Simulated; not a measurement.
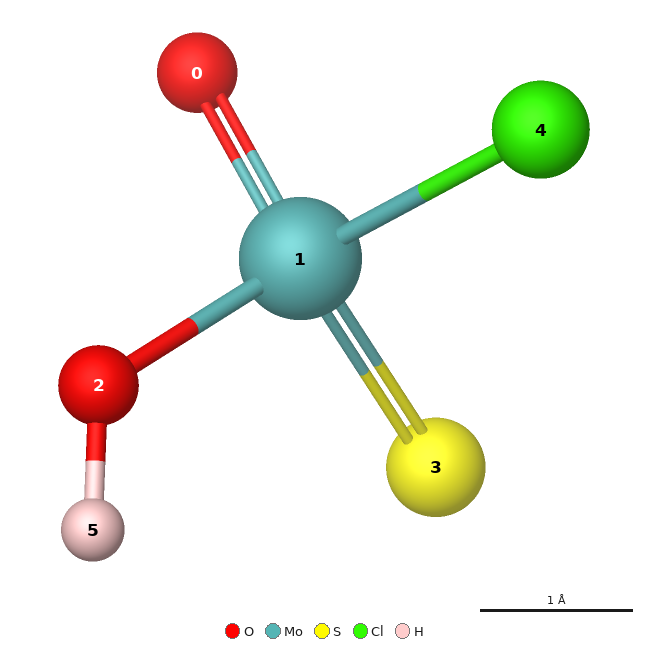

The structure as it stands in the input. Atoms are numbered from 0, in the order of the input.

The calculation was set up as follows.

```yaml
crystal:
  periodic: [false, false, false]
  atoms:
    - {symbol: O, position_ang: [-1.691827, -0.944648, 0.352012]}
    - {symbol: Mo, position_ang: [-0.398980, 0.015212, -0.064098]}
    - {symbol: O, position_ang: [1.089555, -0.530731, 0.898552]}
    - {symbol: S, position_ang: [-0.036399, -0.197745, -2.123354]}
    - {symbol: Cl, position_ang: [-0.895362, 2.164452, 0.366133]}
    - {symbol: H, position_ang: [1.975113, -0.570640, 0.524555]}
basis:
  gaussian: {orbitals: def2-SVP}
hamiltonian: {xc: {name: PBE}, dispersion: d3bjatm}
md: {timestep: 2 fs, n_steps: 50, ensemble: nve, temperature: 300, initial_velocities: maxwell_boltzmann, seed: 795}
```

It was started with:

```sh
dft run in.yaml --threads 4 --pin off --events-out ev --progress --plain --max-ram 10444MiB
```

Result (its end):

```
mean field -29306.07858431 eV, -1076.9785236000 hartree, gradient 1.1e-5 eV, S^2 0.000000; 0 other end points of the search recorded, 0 dependent functions left out
the calculation of the forces begins
reference -29306.07865158 eV, -1076.9785260721 hartree; 32, 32 occupied and 68, 68 virtual orbitals, 1047 factors
1047 factors; their error is unknown
mean field -29306.07858431 eV, -1076.9785236000 hartree, gradient 1.3e-5 eV, S^2 0.000000; 1 other end points of the search recorded, 0 dependent functions left out
the calculation of the forces begins
reference -29306.07865158 eV, -1076.9785260721 hartree; 32, 32 occupied and 68, 68 virtual orbitals, 1047 factors
md step    50: t =   100.00 fs  T =   213.9 K  F+E_penalty+E_count = -29306.28128351 eV  E_kin = 0.110597 eV  conserved = -29306.17068666 eV  (33 SCF iters, 21 dispersion substeps)
Total energy: -29306.28135078 eV, -1076.9859751302 hartree
Atom 0 at    -1.633429    -0.996298     0.396853 Å, force    -1.163697    -0.722462     0.180269 eV/Å
Atom 1 at    -0.409498     0.017576    -0.075692 Å, force     1.558520     1.063296    -0.346682 eV/Å
Atom 2 at     1.074274    -0.582208     0.932870 Å, force    -0.634955     0.274574    -0.188264 eV/Å
Atom 3 at    -0.016780    -0.249437    -2.188998 Å, force    -0.194335     0.134528     0.756557 eV/Å
Atom 4 at    -0.904408     2.246853     0.417784 Å, force     0.130327    -0.769524    -0.231422 eV/Å
Atom 5 at     1.986106    -0.412658     0.643082 Å, force     0.304140     0.019588    -0.170458 eV/Å
Dipole moment:     0.514417     0.069246     0.071796 e Å
```

The calculation finished and met its thresholds.

The calculation behind this (6 atoms in its input) took 60 s (wall time) on 4 threads of Arm Neoverse V1. The host was shared, and the program was a development build.
